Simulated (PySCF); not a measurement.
# MoO4 (-2): NMR shieldings

What do calculations give for the NMR shieldings of MoO4 (-2) (`[O]=[Mo-2](=[O])(=[O])=[O]`)?

Computed with PySCF 2.14.0 and routines of our own; the level stands in each step. Atoms count from 0.

4 further runs of the same task are left out: 4 for a known fault of the program.

## (1) The starting structure

5 atoms, charge -2, multiplicity 1; geometry from: GFN2-xTB.

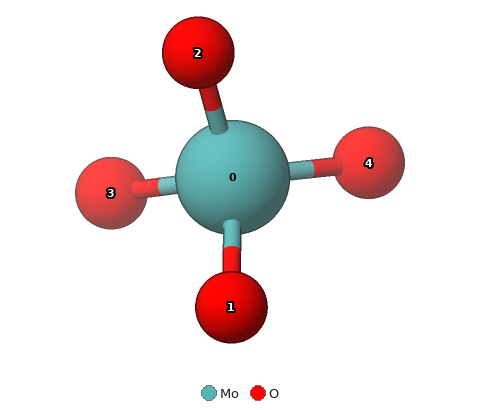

The starting geometry (molybdenum teal, oxygen red); sticks join atoms by distance alone.

## (2) Optimising the geometry at PBE0-D3(BJ)/def2-SVP

The job: settings as JSON, then the geometry in Å.

```
{"job": {"xc": "PBE0", "basis": "def2-SVP", "d3": "d3bj", "grid": 1, "maxiter": 30, "shake": 0.03, "kind": "geom"}, "charge": -2, "multiplicity": 1}
Mo     0.060460    -0.076690     0.012920
O     -0.006610    -0.031280     1.693740
O      1.537890     0.003270    -0.602900
O     -0.708220     1.399320    -0.557740
O     -0.808670    -1.405110    -0.608150
```

Launch:

```bash
OMP_NUM_THREADS=1 python heavy_run.py task.json out
```

The driver reads the jobs from task.json and runs them one after another.

Log:

```text
step   0  E = -368.58867389  max force = 0.195561
step   1  E = -368.63147037  max force = 0.016802
step   2  E = -368.63249287  max force = 0.006403
step   3  E = -368.63256567  max force = 0.000572
step   4  E = -368.63256808  max force = 0.000188
optimisation converged
```

Wall time 16 s (1 thread of Intel Xeon Platinum 8488C, shared host); peak memory 0.35 GiB.

Step by step:

```tsv
step	energy from step 0 (eV)	largest force component (eV/Å)
0	0.0000	10.0562
1	-1.1646	0.8640
2	-1.1924	0.3293
3	-1.1944	0.0294
4	-1.1944	0.0097
```

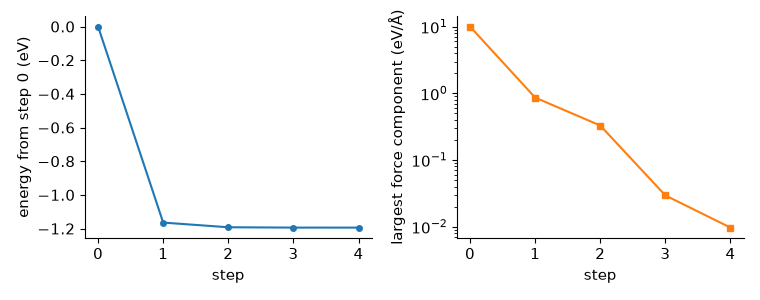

Energy and force, step by step.

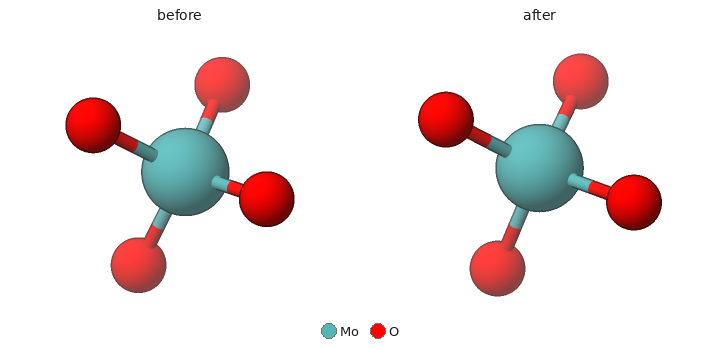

The geometry before (left) and after (right).

Close pairs (by a distance rule), those that changed most:

```tsv
bond	before (Å)	after (Å)	change (Å)
Mo0–O2	1.603	1.766	+0.163
Mo0–O1	1.683	1.766	+0.083
Mo0–O4	1.705	1.766	+0.062
Mo0–O3	1.759	1.767	+0.007
```

The end geometry stands in the next job.

```tsv
at the end point	value
point group (found at 0.08 Å tolerance)	Td
rotational constants (GHz, main isotopes)	3.800, 3.799, 3.797
```

## (3) NMR shieldings: PBE/pcSseg-1 Mo:us-x2c-TZVPall-2c, spin–orbit

The job: settings as JSON, then the geometry in Å.

```
{"job": {"xc": "PBE", "basis": {"default": "pcSseg-1", "Mo": "us-x2c-TZVPall-2c"}, "rel": "so", "kind": "hnmr"}, "charge": -2, "multiplicity": 1}
Mo     0.014636    -0.022059    -0.012515
O      0.027299    -0.040936     1.753307
O      1.675439    -0.043311    -0.612064
O     -0.797856     1.440287    -0.580032
O     -0.844668    -1.444472    -0.610826
```

Method: PBE/pcSseg-1 Mo:us-x2c-TZVPall-2c GIAO NMR shielding, X2C with spin-orbit coupling, screened-nuclear two-electron part, Gaussian nuclei, gas phase.

Log:

```text
spin-free SCF
coarse grid: 28896 points
cycle   1  E = -4346.6970476458  dE =  1.939e+00  |g| = 3.506e+00  |ddm| = 5.489e+00
cycle   2  E = -4324.9170163948  dE =  2.178e+01  |g| = 1.091e+01  |ddm| = 1.364e+01
cycle   3  E = -4347.6940130433  dE = -2.278e+01  |g| = 2.901e+00  |ddm| = 1.217e+01
cycle   4  E = -4348.8996286989  dE = -1.206e+00  |g| = 9.647e-01  |ddm| = 1.307e+00
cycle   5  E = -4348.6231899964  dE =  2.764e-01  |g| = 1.572e+00  |ddm| = 1.287e+00
cycle   6  E = -4349.0402098121  dE = -4.170e-01  |g| = 4.831e-01  |ddm| = 7.730e-01
cycle   7  E = -4349.0663072490  dE = -2.610e-02  |g| = 3.014e-01  |ddm| = 2.818e-01
cycle   8  E = -4349.0754548724  dE = -9.148e-03  |g| = 2.035e-01  |ddm| = 2.254e-01
cycle   9  E = -4349.0833982934  dE = -7.943e-03  |g| = 2.864e-02  |ddm| = 1.214e-01
cycle  10  E = -4349.0834965306  dE = -9.824e-05  |g| = 1.650e-02  |ddm| = 1.947e-02
cycle  11  E = -4349.0835497791  dE = -5.325e-05  |g| = 2.444e-03  |ddm| = 9.776e-03
cycle  12  E = -4349.0835510490  dE = -1.270e-06  |g| = 3.324e-04  |ddm| = 1.761e-03
final grid: 59240 points
cycle  13  E = -4349.0826986634  dE = -2.311e-07  |g| = 1.147e-03  |ddm| = 9.188e-04
cycle  14  E = -4349.0826963113  dE =  2.352e-06  |g| = 3.856e-03  |ddm| = 2.098e-03
cycle  15  E = -4349.0826987843  dE = -2.473e-06  |g| = 3.758e-04  |ddm| = 1.832e-03
cycle  16  E = -4349.0826987963  dE = -1.195e-08  |g| = 2.390e-04  |ddm| = 2.545e-04
cycle  17  E = -4349.0826988010  dE = -4.744e-09  |g| = 1.762e-04  |ddm| = 2.109e-04
cycle  18  E = -4349.0826988070  dE = -6.034e-09  |g| = 4.690e-06  |ddm| = 9.633e-05
converged SCF energy = -4349.0826988070
two-component SCF
cycle   1  E = -4348.8650277860  dE = -4.349e+03  |FDS-SDF| = 2.153e+01
cycle   2  E = -4349.3464701400  dE = -4.814e-01  |FDS-SDF| = 2.589e-02
cycle   3  E = -4349.3464658626  dE =  4.277e-06  |FDS-SDF| = 8.207e-03
cycle   4  E = -4349.3464108041  dE =  5.506e-05  |FDS-SDF| = 1.965e-02
cycle   5  E = -4349.3464701213  dE = -5.932e-05  |FDS-SDF| = 3.071e-03
cycle   6  E = -4349.3464717731  dE = -1.652e-06  |FDS-SDF| = 2.498e-04
cycle   7  E = -4349.3464717844  dE = -1.137e-08  |FDS-SDF| = 5.341e-05
converged, E = -4349.3464717844

Field gradients (au) and densities at the nuclei (bohr^-3)
atom        Vxx        Vyy        Vzz        centre      nuclear mean
  0 Mo    -0.0002    -0.0044     0.0046      82041.003      81832.434
  1 O     -0.0713    -0.0716     0.1429        282.636        282.636
  2 O     -0.0714    -0.0716     0.1430        282.636        282.636
  3 O     -0.0707    -0.0722     0.1430        282.636        282.636
  4 O     -0.0709    -0.0718     0.1426        282.636        282.636
without picture change
  0 Mo                           0.0049                    146408.092

Core orbital energies (eV)
atom   shell        mean    spread
  0 Mo 1s       -19783.645   0.000
  0 Mo 2s        -2787.439   0.000
  0 Mo 3s         -467.470   0.000
  0 Mo 4s          -55.778   0.000
  0 Mo 2p1/2     -2563.184   0.000
  0 Mo 2p3/2     -2457.411   0.000
  0 Mo 3p1/2      -382.301   0.000
  0 Mo 3p3/2      -364.813   0.000
  0 Mo 4p1/2       -31.877   0.000
  0 Mo 4p3/2       -29.484   0.001
  0 Mo 3d3/2      -214.325   0.000
  0 Mo 3d5/2      -211.098   0.006

vertical triplet (scalar unrestricted SCF): 4.385 eV

Shielding tensors (ppm)
atom      isotropic    diamagn.    paramagn.     s11        s22        s33       span
  0 Mo     -371.11     3775.25    -4146.35    -373.22    -371.16    -368.94       4.28
  1 O      -258.92      404.53     -663.45    -339.42    -339.11     -98.24     241.18
  2 O      -258.95      404.52     -663.46    -339.41    -339.15     -98.27     241.14
  3 O      -258.82      404.52     -663.34    -339.32    -338.90     -98.22     241.11
  4 O      -258.86      404.52     -663.38    -339.26    -339.11     -98.21     241.05
```

Wall time 34 s (1 thread of Intel Xeon Platinum 8488C, shared host); peak memory 0.87 GiB.

From this job:

```tsv
quantity	value
energy from spin-orbit coupling	-0.2638 Eh
```

The fields below are evaluated on a grid from the run's orbitals.

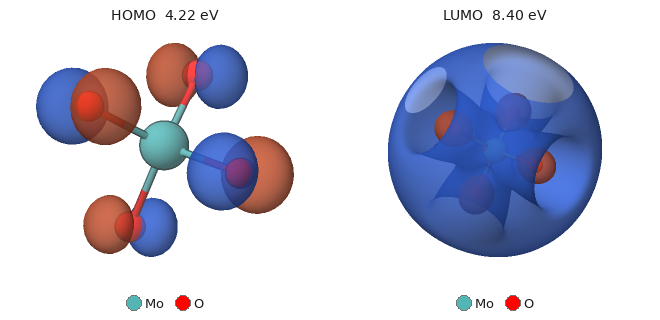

Frontier orbitals at PBE/us-x2c-TZVPall-2c+pcSseg-1; each surface holds 70 % of the orbital's density, blue and red mark the sign. The LUMO is diffuse and is cut off by the edge of the grid.

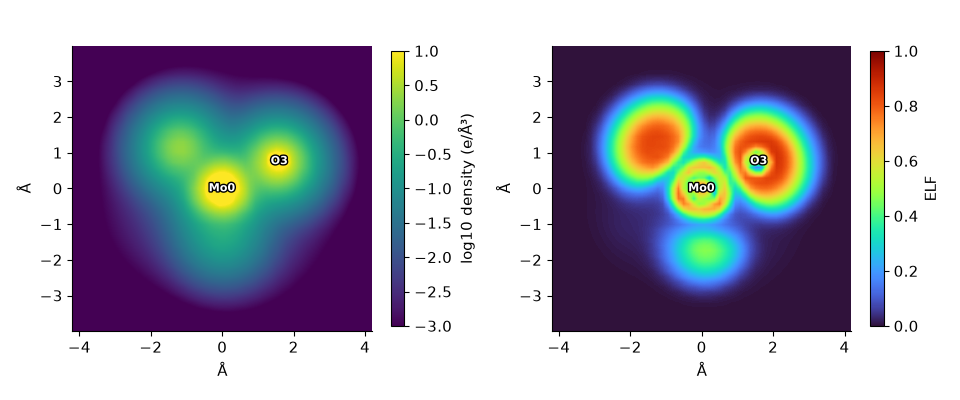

Density (left) and ELF (right) in a plane through or near 2 of the atoms.

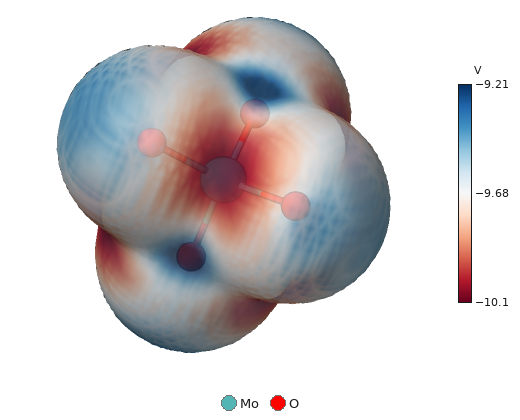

Electrostatic potential on the surface of density 0.002 e/bohr³; red is low, blue high. It runs from -10.14 V near O1 to -9.21 V near Mo0.

## (4) NMR shieldings: PBE/pcSseg-1 Mo:us-x2c-TZVPall-2c, spin-free

The job: settings as JSON, then the geometry in Å.

```
{"job": {"xc": "PBE", "basis": {"default": "pcSseg-1", "Mo": "us-x2c-TZVPall-2c"}, "rel": "sf", "kind": "hnmr"}, "charge": -2, "multiplicity": 1}
Mo     0.014636    -0.022059    -0.012515
O      0.027299    -0.040936     1.753307
O      1.675439    -0.043311    -0.612064
O     -0.797856     1.440287    -0.580032
O     -0.844668    -1.444472    -0.610826
```

With the program's defaults for keys left out, this is: PBE/pcSseg-1 Mo:us-x2c-TZVPall-2c GIAO NMR shielding, spin-free X2C, Gaussian nuclei, gas phase.

Log:

```text
spin-free SCF
coarse grid: 28896 points
cycle   1  E = -4346.6970476458  dE =  1.939e+00  |g| = 3.506e+00  |ddm| = 5.489e+00
cycle   2  E = -4324.9170163948  dE =  2.178e+01  |g| = 1.091e+01  |ddm| = 1.364e+01
cycle   3  E = -4347.6940130433  dE = -2.278e+01  |g| = 2.901e+00  |ddm| = 1.217e+01
cycle   4  E = -4348.8996286989  dE = -1.206e+00  |g| = 9.647e-01  |ddm| = 1.307e+00
cycle   5  E = -4348.6231899964  dE =  2.764e-01  |g| = 1.572e+00  |ddm| = 1.287e+00
cycle   6  E = -4349.0402098121  dE = -4.170e-01  |g| = 4.831e-01  |ddm| = 7.730e-01
cycle   7  E = -4349.0663072490  dE = -2.610e-02  |g| = 3.014e-01  |ddm| = 2.818e-01
cycle   8  E = -4349.0754548724  dE = -9.148e-03  |g| = 2.035e-01  |ddm| = 2.254e-01
cycle   9  E = -4349.0833982934  dE = -7.943e-03  |g| = 2.864e-02  |ddm| = 1.214e-01
cycle  10  E = -4349.0834965306  dE = -9.824e-05  |g| = 1.650e-02  |ddm| = 1.947e-02
cycle  11  E = -4349.0835497791  dE = -5.325e-05  |g| = 2.444e-03  |ddm| = 9.776e-03
cycle  12  E = -4349.0835510490  dE = -1.270e-06  |g| = 3.324e-04  |ddm| = 1.761e-03
final grid: 59240 points
cycle  13  E = -4349.0826986634  dE = -2.311e-07  |g| = 1.147e-03  |ddm| = 9.188e-04
cycle  14  E = -4349.0826963113  dE =  2.352e-06  |g| = 3.856e-03  |ddm| = 2.098e-03
cycle  15  E = -4349.0826987843  dE = -2.473e-06  |g| = 3.758e-04  |ddm| = 1.832e-03
cycle  16  E = -4349.0826987963  dE = -1.195e-08  |g| = 2.390e-04  |ddm| = 2.545e-04
cycle  17  E = -4349.0826988010  dE = -4.744e-09  |g| = 1.762e-04  |ddm| = 2.109e-04
cycle  18  E = -4349.0826988070  dE = -6.034e-09  |g| = 4.690e-06  |ddm| = 9.633e-05
converged SCF energy = -4349.0826988070
check of the scalar solution
cycle   1  E = -4349.0826988070  dE = -4.349e+03  |FDS-SDF| = 2.702e+00
cycle   2  E = -4349.0832178368  dE = -5.190e-04  |FDS-SDF| = 2.037e-03
cycle   3  E = -4349.0832178335  dE =  3.331e-09  |FDS-SDF| = 1.575e-04
cycle   4  E = -4349.0832177717  dE =  6.179e-08  |FDS-SDF| = 6.304e-04
cycle   5  E = -4349.0832178373  dE = -6.559e-08  |FDS-SDF| = 1.866e-05
cycle   6  E = -4349.0832178373  dE =  3.638e-12  |FDS-SDF| = 1.735e-05
converged, E = -4349.0832178373

Field gradients (au) and densities at the nuclei (bohr^-3)
atom        Vxx        Vyy        Vzz        centre      nuclear mean
  0 Mo    -0.0002    -0.0044     0.0046      82017.276      81808.708
  1 O     -0.0709    -0.0712     0.1421        282.636        282.636
  2 O     -0.0709    -0.0712     0.1421        282.636        282.636
  3 O     -0.0703    -0.0718     0.1422        282.636        282.636
  4 O     -0.0705    -0.0714     0.1418        282.636        282.636
without picture change
  0 Mo                           0.0049                    146410.779

Core orbital energies (eV)
atom   shell        mean    spread
  0 Mo 1s       -19784.238   0.000
  0 Mo 2s        -2787.548   0.000
  0 Mo 3s         -467.494   0.000
  0 Mo 4s          -55.784   0.000
  0 Mo 2p        -2491.810   0.000
  0 Mo 3p         -370.503   0.000
  0 Mo 4p          -30.259   0.002
  0 Mo 3d         -212.398   0.011

Shielding tensors (ppm)
atom      isotropic    diamagn.    paramagn.     s11        s22        s33       span
  0 Mo     -795.03     4023.53    -4818.55    -797.09    -795.08    -792.91       4.19
  1 O      -259.85      404.45     -664.30    -336.40    -336.08    -107.07     229.33
  2 O      -259.88      404.45     -664.33    -336.39    -336.13    -107.11     229.28
  3 O      -259.75      404.45     -664.20    -336.30    -335.88    -107.07     229.24
  4 O      -259.80      404.45     -664.24    -336.24    -336.08    -107.06     229.18
```

Wall time 10 s (1 thread of Intel Xeon Platinum 8488C, shared host); peak memory 0.78 GiB.

## (5) Shieldings side by side

```tsv
run	Mo0	O3	O4	O2	O1	time
step 3, PBE/pcSseg-1 Mo:us-x2c-TZVPall-2c, spin–orbit	-371.1	-258.8	-258.9	-258.9	-258.9	34 s
step 4, PBE/pcSseg-1 Mo:us-x2c-TZVPall-2c, spin-free	-795.0	-259.8	-259.8	-259.9	-259.9	10 s
```

## (6) Summary of results

| quantity | value |
| --- | --- |
| point group | Td |
| rotational constants (main isotopes) | 3.80, 3.80, 3.80 GHz |
| energy from spin-orbit coupling (step 3, PBE/pcSseg-1 Mo:us-x2c-TZVPall-2c, spin–orbit) | -0.2638 Eh |
| shieldings (step 3, PBE/pcSseg-1 Mo:us-x2c-TZVPall-2c, spin–orbit) | Mo0 -371.1, O1 -258.9, O2 -258.9, O3 -258.8, O4 -258.9 ppm |
| shieldings (step 4, PBE/pcSseg-1 Mo:us-x2c-TZVPall-2c, spin-free) | Mo0 -795.0, O1 -259.9, O2 -259.9, O3 -259.8, O4 -259.8 ppm |

The start was shaken at random, so part of the energy gained undoes that. The optimisation took 4 steps and gained 1.194 eV; among the close pairs (by a distance rule), Mo0–O2 changed most, from 1.603 to 1.766 Å. In steps 3, 4 the highest level lies above zero, so the outer electrons are held by the basis. A contracted two-component basis is stiff near heavy nuclei, so the absolute shieldings of the heavy atoms from it are rough. Mo0 moves most between the runs, by 424 ppm; the labels say what changes from run to run.
